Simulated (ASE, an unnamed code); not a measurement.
# Relaxing Pd/Pt superlattice along [111] (96 atoms)

How does Pd/Pt superlattice along [111] (96 atoms) relax, and what do bonds, charges and levels look like afterwards?

Main program and level: unnamed code; Kohn-Sham DFT, RPBE, PAW (set soft_2), plane waves.

## 1. The structure

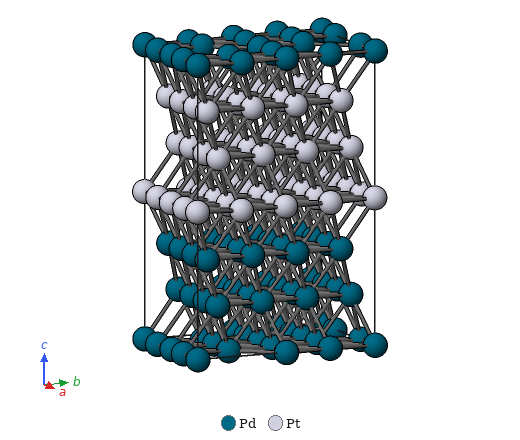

The cell as given, from the side, with the c axis up (palladium blue, platinum light grey). Some periodic images of atoms are drawn too.

The cell holds 96 atoms: 48 Pd and 48 Pt. Cell: a = 11.051 Å, b = 11.051 Å, c = 13.534 Å, α = 90.0°, β = 90.0°, γ = 120.0°. It derives from Pd and Pt. Fcc lattice with in-plane constant 3.907 Å; 1 period of Pd and 1 of Pt along [111], 4 x 4 in-plane cells; the two parts stretched along z by 0.9926 and 1.0074; not relaxed, displaced by a Gaussian of 0.02 Å. Regions: Pd, 48 atoms (48 Pd); Pt, 48 atoms (48 Pt).

What the set-up can't give: The host structure and its lattice constant were typed by rule, without a check against the phase diagram. Spin–orbit coupling is left out, which matters for the levels of the heavy elements.

## 2. Single point at the start

A single point comes first, to see the forces before anything moves.

Input file input.yaml:

```yaml
crystal:
  lattice:
    - [11.05066, 0.0, 0.0]
    - [-5.52533, 9.57016, 0.0]
    - [0.0, 0.0, 13.53425]
  atoms:
    - { symbol: Pd, position: [0.7481, 0.74924, 0.00387] }
    - { symbol: Pd, position: [0.83028, 0.91466, 0.16457] }
    - { symbol: Pd, position: [0.74662, 0.49842, 0.99934] }
    - { symbol: Pd, position: [0.83103, 0.66558, 0.16553] }
    - { symbol: Pd, position: [0.91879, 0.83179, 0.33025] }
    - { symbol: Pd, position: [0.75038, 0.25025, 0.00033] }
    - { symbol: Pd, position: [0.83028, 0.41406, 0.16447] }
    - { symbol: Pd, position: [0.91994, 0.58497, 0.32882] }
    - { symbol: Pd, position: [0.74646, 0.99646, 0.00201] }
    - { symbol: Pd, position: [0.83039, 0.16389, 0.16301] }
    - { symbol: Pd, position: [0.91701, 0.33451, 0.33198] }
    - { symbol: Pd, position: [0.91588, 0.07944, 0.32881] }
    - { symbol: Pd, position: [0.49777, 0.7464, 0.0022] }
    - { symbol: Pd, position: [0.58372, 0.91474, 0.16583] }
    - { symbol: Pd, position: [0.49723, 0.49972, 0.9994] }
    - { symbol: Pd, position: [0.58122, 0.6669, 0.16644] }
    - { symbol: Pd, position: [0.6683, 0.83298, 0.33037] }
    - { symbol: Pd, position: [0.49748, 0.24614, 0.00502] }
    - { symbol: Pd, position: [0.58438, 0.41815, 0.16622] }
    - { symbol: Pd, position: [0.66792, 0.58357, 0.33098] }
    - { symbol: Pt, position: [0.75016, 0.74685, 0.4958] }
    - { symbol: Pt, position: [0.83253, 0.91582, 0.66448] }
    - { symbol: Pd, position: [0.50456, 0.00453, 0.99929] }
    - { symbol: Pd, position: [0.58348, 0.16802, 0.1627] }
    - { symbol: Pd, position: [0.66918, 0.33435, 0.33355] }
    - { symbol: Pt, position: [0.74777, 0.50175, 0.49656] }
    - { symbol: Pt, position: [0.83439, 0.66562, 0.66335] }
    - { symbol: Pt, position: [0.91773, 0.83366, 0.83374] }
    - { symbol: Pd, position: [0.66546, 0.08091, 0.3298] }
    - { symbol: Pt, position: [0.74704, 0.24739, 0.49789] }
    - { symbol: Pt, position: [0.8327, 0.42026, 0.66348] }
    - { symbol: Pt, position: [0.91637, 0.58014, 0.83029] }
    - { symbol: Pt, position: [0.74961, 0.00208, 0.49607] }
    - { symbol: Pt, position: [0.83452, 0.16723, 0.66265] }
    - { symbol: Pt, position: [0.91833, 0.33531, 0.833] }
    - { symbol: Pt, position: [0.9167, 0.07941, 0.83203] }
    - { symbol: Pd, position: [0.25409, 0.75385, 0.9996] }
    - { symbol: Pd, position: [0.33039, 0.91558, 0.16437] }
    - { symbol: Pd, position: [0.24918, 0.49601, 0.00096] }
    - { symbol: Pd, position: [0.33069, 0.66404, 0.16312] }
    - { symbol: Pd, position: [0.41465, 0.83136, 0.3295] }
    - { symbol: Pd, position: [0.24898, 0.25095, 0.99986] }
    - { symbol: Pd, position: [0.32911, 0.41198, 0.16745] }
    - { symbol: Pd, position: [0.41665, 0.58232, 0.3302] }
    - { symbol: Pt, position: [0.49801, 0.7483, 0.49823] }
    - { symbol: Pt, position: [0.58359, 0.91526, 0.66558] }
    - { symbol: Pd, position: [0.25055, 0.99906, 0.99881] }
    - { symbol: Pd, position: [0.33274, 0.16828, 0.16314] }
    - { symbol: Pd, position: [0.41614, 0.33158, 0.33029] }
    - { symbol: Pt, position: [0.50028, 0.49896, 0.49751] }
    - { symbol: Pt, position: [0.58353, 0.66701, 0.66577] }
    - { symbol: Pt, position: [0.66686, 0.83194, 0.83334] }
    - { symbol: Pd, position: [0.41475, 0.08265, 0.33293] }
    - { symbol: Pt, position: [0.49887, 0.25283, 0.49681] }
    - { symbol: Pt, position: [0.581, 0.41636, 0.66559] }
    - { symbol: Pt, position: [0.66607, 0.58374, 0.83164] }
    - { symbol: Pt, position: [0.50242, 0.00096, 0.49767] }
    - { symbol: Pt, position: [0.58499, 0.16662, 0.66283] }
    - { symbol: Pt, position: [0.66422, 0.33446, 0.83163] }
    - { symbol: Pt, position: [0.66748, 0.08658, 0.83019] }
    - { symbol: Pd, position: [0.99973, 0.74846, 0.00157] }
    - { symbol: Pd, position: [0.08084, 0.91487, 0.16407] }
    - { symbol: Pd, position: [0.00062, 0.502, 0.99959] }
    - { symbol: Pd, position: [0.07992, 0.66639, 0.16627] }
    - { symbol: Pd, position: [0.17051, 0.8357, 0.32903] }
    - { symbol: Pd, position: [0.00102, 0.24902, 0.99703] }
    - { symbol: Pd, position: [0.08422, 0.41761, 0.16371] }
    - { symbol: Pd, position: [0.16495, 0.58125, 0.33161] }
    - { symbol: Pt, position: [0.25073, 0.74948, 0.49522] }
    - { symbol: Pt, position: [0.33342, 0.91495, 0.66305] }
    - { symbol: Pd, position: [0.00219, 0.00165, 0.99959] }
    - { symbol: Pd, position: [0.08411, 0.16391, 0.16633] }
    - { symbol: Pd, position: [0.16981, 0.33522, 0.32979] }
    - { symbol: Pt, position: [0.24999, 0.50142, 0.49687] }
    - { symbol: Pt, position: [0.33464, 0.66708, 0.66565] }
    - { symbol: Pt, position: [0.41584, 0.83231, 0.83278] }
    - { symbol: Pd, position: [0.16875, 0.08622, 0.3324] }
    - { symbol: Pt, position: [0.24764, 0.25075, 0.49514] }
    [... 12 atom lines left out ...]
    - { symbol: Pt, position: [0.083, 0.4182, 0.65951] }
    - { symbol: Pt, position: [0.16434, 0.58399, 0.83146] }
    - { symbol: Pt, position: [0.00018, 0.99986, 0.5006] }
    - { symbol: Pt, position: [0.08306, 0.16441, 0.66355] }
    - { symbol: Pt, position: [0.16374, 0.33569, 0.83504] }
    - { symbol: Pt, position: [0.1679, 0.0844, 0.83239] }
kpoints:
  mp_grid: { grid: [2, 2, 1] }
hamiltonian:
  xc: rpbe
scf:
  occupations: { method: methfessel_paxton, width: 0.15 }
output:
  forces: true
  stress: true
  populations: intrinsic
  dos:
    method: { smearing: { sigma: 0.15 } }
    de: 0.1
    projected:
      site_lists:
        Pd: [0, 1, 2, 3, 4, 5, 6, 7, 8, 9, 10, 11, 12, 13, 14, 15, 16, 17, 18, 19, 22, 23, 24, 28, 36, 37, 38, 39, 40, 41, 42, 43, 46, 47, 48, 52, 60, 61, 62, 63, 64, 65, 66, 67, 70, 71, 72, 76]
        Pt: [20, 21, 25, 26, 27, 29, 30, 31, 32, 33, 34, 35, 44, 45, 49, 50, 51, 53, 54, 55, 56, 57, 58, 59, 68, 69, 73, 74, 75, 77, 78, 79, 80, 81, 82, 83, 84, 85, 86, 87, 88, 89, 90, 91, 92, 93, 94, 95]
  eigenvalues: true
```

The run is started by

```bash
dft run input.yaml --threads 32 --pin off --max-ram 143360MiB --backend cuda --events-out ev --progress --plain --runs-dir out
```

Numbers of over 12 decimals in the logs are rounded to 6 here.

Log:

```text
Engine: dft, aarch64-unknown-linux-gnu
Pseudopotentials: kind: paw
Pseudopotential: Pd, paw, valence charge 18, recommended cutoff 420 eV (normal), Pd.paw
Pseudopotential: Pt, paw, valence charge 18, recommended cutoff 420 eV (normal), Pt.paw
Functional definition: RPBE
  parameter kappa = 0.804
  parameter beta = 0.066725
  exchange = rpbe_x(kappa = kappa, mu = beta*pi^2/3)
  correlation = pbe_c(beta = beta)
device memory: the entry about to start is reckoned to put 27.2 GiB on a device that reports 182.5 GiB free
GPU FFT provider: cuFFT
GPU libraries: cuBLAS 13.8.1, cuFFT 12.4.0, cuSOLVER 12.3.2
GPU matrix products: emulated (plane waves: as basis.precision tells), large ones in fixed point in workspaces of 1.00 GiB
Crystal: 96 atoms, lattice volume = 1431.336 Å³
Basis set: ecut = 420 eV, 28029 PW (Γ), exchange–correlation on 150×150×192 points (8 copies of the dense FFT grid, shifted against one another)
Bands: 1037, of which v1, the nominal top of the filled ones, is band 864 counted from 1 (863 counted from 0)
Symmetry: 1 space group operations
Space group: P1 (ITA 1), of the structure as read, at distance tolerance 1.1e-4 Å
k-points: 4
Non-local potential: Pd, projectors of the file, l = 0: 2, l = 1: 2, l = 2: 2, l = 3: 1
Non-local potential: Pt, projectors of the file, l = 0: 3, l = 1: 2, l = 2: 2, l = 3: 1
PAW form: soft (Blöchl's): semilocal exchange-correlation on the pseudo side does not see the compensation charge
PAW frozen core: Pd, regenerated for the run's functional, and the local potential with it (the file was generated under x = pbe(κ = 0.804, μ = 0.219515), c = pbe(β = 0.066725))
PAW frozen core: Pt, regenerated for the run's functional, and the local potential with it (the file was generated under x = pbe(κ = 0.804, μ = 0.219515), c = pbe(β = 0.066725))
PAW one-centre angular grid: Pd, 590 points (default); XC on 64 Gauss nodes
PAW one-centre angular grid: Pt, 590 points (default); XC on 64 Gauss nodes
Initial density: superposition of atomic densities (neutral atoms: chi_scale 0, normalization atom), corrected by the library's trained network
Initial wavefunctions: pseudopotential atomic-orbital guess
GPU buffer pool allocated for 540000 grid points (all kernels)
GPU transforms: local potential and band sums: pruned to the plane-wave sphere, on 75×75×90
Functional: x = rpbe, c = pbe(β = 0.066725)
SCF iter   1: F=—  HF=-936826.950437 eV  |F-HF|=—  |Δ(HF+E_count)|=         —  Δρ=8.61e-3  dr2=1.17e0  ethr=1.77e-3  ⟨swp⟩=5.0  Hψ=14338  notcnv=0  defer=214
preconditioner: auto → Kerker (q_TF=auto, 2.815 Å⁻¹)  [metal: Δε(μ)=0.002 eV  Ē_g=8.595 eV  σ=0.150 eV  W_gap=0.01  n_scr=528 (ndim 8)  ℏωp=30.4 eV  f_vac=0.000  D(μ)=264.48/eV (n_scr^D=4686)]
SCF iter   2: F=—  HF=-936826.849685 eV  |F-HF|=—  |Δ(HF+E_count)|=   1.01e-1  S|Δr|=    0.00e0  Δρ=3.59e-3  dr2=1.48e-1  ethr=6.76e-5  ⟨swp⟩=1.0  Hψ=4772  notcnv=0  defer=212
SCF iter   3: F=—  HF=-936826.850662 eV  |F-HF|=—  |Δ(HF+E_count)|=   9.77e-4  S|Δr|=    0.00e0  Δρ=9.60e-4  dr2=3.64e-2  ethr=8.55e-6  ⟨swp⟩=2.0  Hψ=4896  notcnv=0  defer=212
SCF iter   4: F=—  HF=-936826.864955 eV  |F-HF|=—  |Δ(HF+E_count)|=   1.43e-2  S|Δr|=    0.00e0  Δρ=3.65e-4  dr2=1.90e-2  ethr=2.11e-6  ⟨swp⟩=2.0  Hψ=4734  notcnv=0  defer=212
SCF iter   5: F=—  HF=-936826.880134 eV  |F-HF|=—  |Δ(HF+E_count)|=   1.52e-2  S|Δr|=    0.00e0  Δρ=1.40e-4  dr2=2.03e-3  ethr=1.10e-6  ⟨swp⟩=1.0  Hψ=3615  notcnv=0  defer=212
SCF iter   6: F=—  HF=-936826.832525 eV  |F-HF|=—  |Δ(HF+E_count)|=   4.76e-2  S|Δr|=    0.00e0  Δρ=2.92e-5  dr2=2.78e-5  ethr=1.17e-7  ⟨swp⟩=1.0  Hψ=3615  notcnv=0  defer=212
SCF iter   7: F=—  HF=-936826.849915 eV  |F-HF|=—  |Δ(HF+E_count)|=   1.74e-2  S|Δr|=    0.00e0  Δρ=1.15e-5  dr2=8.40e-6  ethr=1.61e-9  ⟨swp⟩=2.0  Hψ=4719  notcnv=0  defer=212
SCF iter   8: F=—  HF=-936826.849915 eV  |F-HF|=—  |Δ(HF+E_count)|=   2.00e-7  S|Δr|=    0.00e0  Δρ=3.10e-6  dr2=1.85e-7  ethr=4.86e-10  ⟨swp⟩=1.0  Hψ=3615  notcnv=0  defer=212
SCF iter   9: F=-936826.849915 eV  HF=-936826.849915 eV  |F-HF|=2.14e-8  |Δ(HF+E_count)|=   1.98e-8  S|Δr|=    0.00e0  Δρ=9.04e-7  dr2=2.81e-8  ethr=5.79e-12  ⟨swp⟩=8.5  Hψ=16137  notcnv=0
SCF 1 converged in 9 iterations: F = -936826.849915 eV  dr2 = 2.81e-8
  greatest PAW one-centre occupation: 1.000 electrons in one spin orbital (limit 2), on the Pt atom at site 73 (counted from 0), in its partial waves of l = 0
SCF converged after 9 iterations
Stability not checked: this state was not tested for a lower state beside it, because cold or Methfessel-Paxton smearing, or corrected tetrahedra, fill the levels in a way that the test cannot read (fill_not_monotonic; see scf.lower_state_search)
Free energy (F): -936826.849915 eV
Harris-Foulkes:  -936826.849915 eV  (|F-HF|=2.14e-8)
Internal energy: -936826.517888 eV  (E = F + TS)
E sigma→0 (E₀):  -936826.766908 eV
Entropy (-TS):   -0.332027 eV (-3.459 meV/atom)
Fermi energy:    21.704623 eV
Step filling:    the computed levels leave a gap of 0.0010 eV = 0.0 smearing widths at the electron count; against every level under it full and every level over it empty, smearing changes F+E_penalty+E_count by -269.804 meV and its σ→0 estimate by -186.797 meV
--- Per-component energies (eV) ---
  E_band       = -12489.698784
  E_kinetic    = 55339.048125
  E_local      = -154316.390956  (includes V_loc(G=0)·N_el)
  E_nonlocal   = 19942.289594
  E_hartree    = 60440.451053
  E_xc         = -20716.485369
  E_vxc        = -24734.289456  (∫ρ·V_xc dr)
  E_paw        = -634827.615036  (= ΣΔE_a)
  E_vpaw       = -29601.288096  (= ΣTr[D̂ρ^β])
  E_aug_tail   = 0.020756  (compensation charges beyond the density's cutoff)
  E_ewald      = -262680.820240
  E_core_change = -7.015814  (= ΣΔE_core)
  E_smearing   = -0.332027  (= −TS)
  E_closure    = -0.000000  (closes the sum)
  Σ components = -936826.849915   (vs F -936826.849915, Δ=0.00e0)
--- Forces (eV/Å), atoms counted from 1 ---
[... 96 lines of forces left out ...]
  max |Σ_I F_I| component: 8.91e-6 eV/Å
--- Stress (GPa, compression-positive) ---
       13.678243      -0.015007      -0.004568
       -0.015007      13.673109      -0.012793
       -0.004568      -0.012793      14.355742
  P = ⅓ Tr σ = 13.9024 GPa (139.024 kbar)
--- Band table (eV) ---
[... left out ...]
--- intrinsic populations: 96 sites ---
  site symbol       q [e]
[... 96 lines, one an atom, left out ...]
  spilling = -0.000000 (of n_electrons = 1728.000000)
```

Run time: 5.5 s. Hardware: 1 × NVIDIA GB200 with 32 threads of Arm Neoverse V2, shared host; peak memory 3.3 GiB.

That memory is the host's; the program planned up to 27.2 GiB on the GPU. Forces of this run were stored rounded, and per-atom blocks of the log weren't kept.

Numbers from this run:

| Quantity | Value |
| --- | --- |
| free energy | -936826.8499 eV |
| free energy per atom | -9758.6130 eV/atom |
| SCF cycles | 9 |
| pressure | 13.9 GPa |
| r.m.s. force component | 0.2653 eV/Å |
| longest force | 1.046 eV/Å |
| Fermi energy | 21.7 eV |
| levels partly filled by over 2 per cent | 107 |

The r.m.s. force component of 0.27 eV/Å and the pressure of 14 GPa set the starting point.

Length of the force by element:

| element | coordination | atoms | mean length of the force (eV/Å) | spread | least | most |
| --- | --- | --- | --- | --- | --- | --- |
| Pd | all | 48 | 0.397 | 0.173 | 0.104 | 1.05 |
| Pt | all | 48 | 0.450 | 0.180 | 0.121 | 0.858 |

(Continued in part 2 of 3.)

[Logs are printed without paths, hosts, clocks, repeated set-up lines and the standing remarks that a program may print on its own settings, such as how far it seeks lower states.]

[Hosts, paths, dates, database ids (printed as entryN), source tags and the programs' standing remarks are cut or masked in the printed files.]
